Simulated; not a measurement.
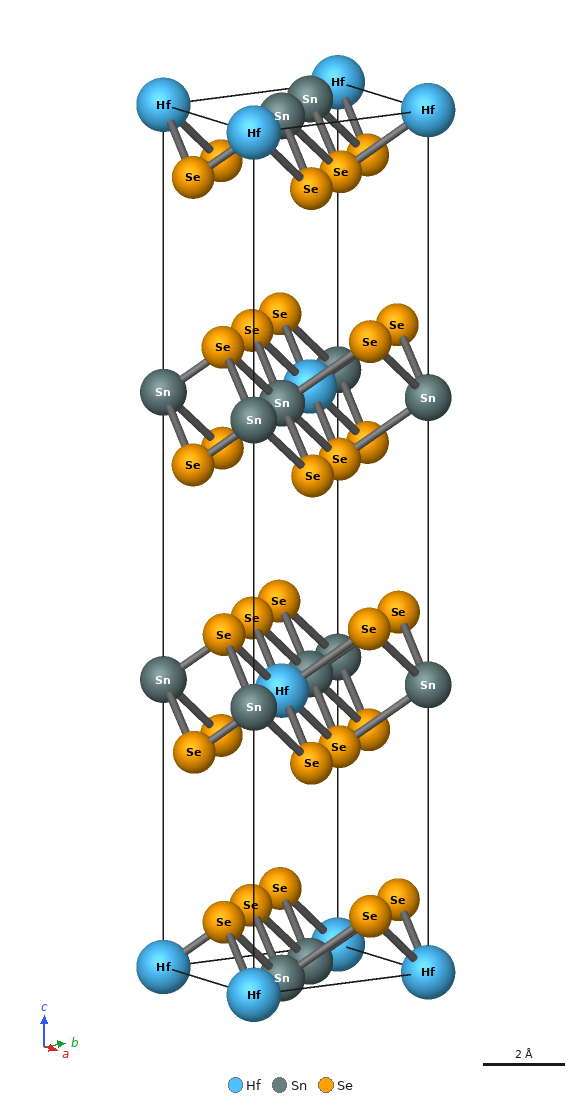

Ball-and-stick representation of a periodic structure, projected slightly off an axis. The wireframe shows the conventional unit cell. Cell: a = 6.69 Å, b = 6.69 Å, c = 21.55 Å, α = 90.00°, β = 90.00°, γ = 120.00°.

The cell started as a structure type filled with these elements by a generator (whether the compound takes this form wasn't checked). Earlier steps of the study, as a rule a relaxation of our own, may have changed the cell and positions, so they can lie some per cent off the listed ones. A calculation with the program used it as input.

What structure is drawn here?

Answer. The material is HfSn2Se6. The structure has R-3 (No. 148) symmetry and a rhombohedral (trigonal R) lattice. Cell content: 3 Hf, 6 Sn, 18 Se, that is 3 formula units. Each Hf has six Se in an octahedral arrangement at about 2.7 Å. Sn is coordinated by six Se in an octahedral arrangement at about 2.7 Å. The coordination shell of Se holds two Sn and one Hf in a trigonal pyramidal arrangement (about 2.7 Å to Sn, 2.7 Å to Hf). The bonds build HfSn2Se6 layers parallel to (001).

Method: DFT PBE, scalar-relativistic, plane waves, PAW; a basis cut at 420 eV, k-points about 0.19 Å⁻¹ apart, Gaussian smearing of 0.02 eV, no spin polarisation.

What is the electronic character?

Answer. A semiconductor at this level, with a gap of 0.35 eV, indirect.

What charge does Bader's analysis assign to each element?

Answer. Hf +2.04 e; Sn +1.25 e; Se -0.76 e.

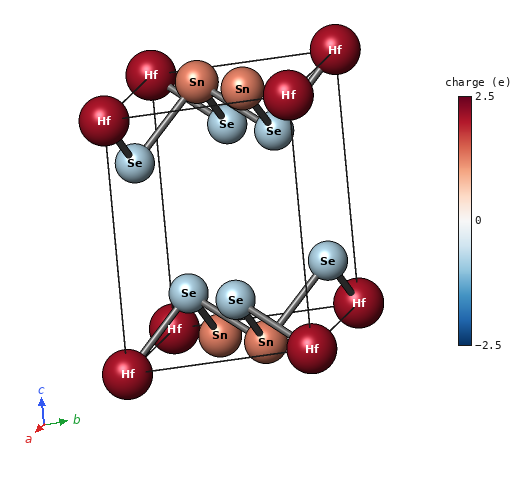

The atoms coloured by those charges. The run's cell of 9 atoms is drawn in a reduced setting, so axes and origin can differ from the first picture.

Is the structure relaxed at this level of theory?

Answer. Yes. All forces vanish to within 0.01 eV/Å. The pressure is 0.0 GPa, close to zero.

Timing: the PBE single point behind this (9 atoms in its input) needed 2.5 min on 4 threads of Arm Neoverse V1, with a peak memory of 2.3 GiB. Command: `dft run input.yaml --threads 4 --pin off --max-ram 8192MiB --backend cpu --events-out ev --progress --plain --runs-dir out`. The host was shared with other jobs. The program was a development build.
